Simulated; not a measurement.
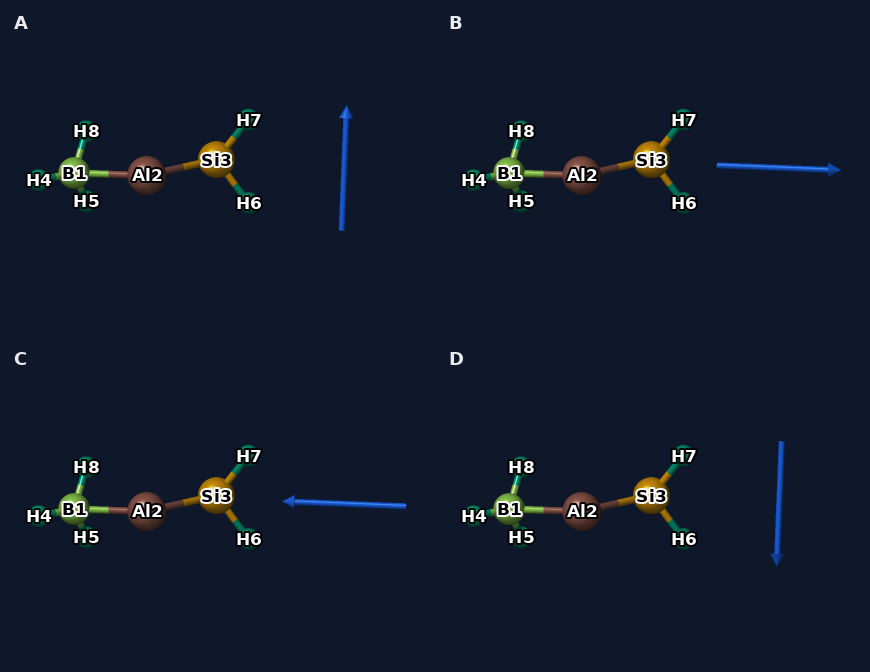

The same molecule four times, each with an arrow. State: neutral, doublet. The computed structure is the end point of a PBE0-D4/def2-TZVP optimisation. No frequency run is at hand to confirm it as a minimum. Method: UKS PBE0-D4/def2-TZVP.

Which arrow points along the dipole moment, from the negative to the positive end?

B. The dipole moment is 1.85 D; it points from the side of H4 to the side of H6, H7 (the outermost atoms at the two ends).

The PBE0-D4/def2-TZVP run behind this (8 atoms in its input) took 56 s of wall time on 2 threads of Arm Neoverse V1. The host was shared, so the time is rough. The program was a development build.
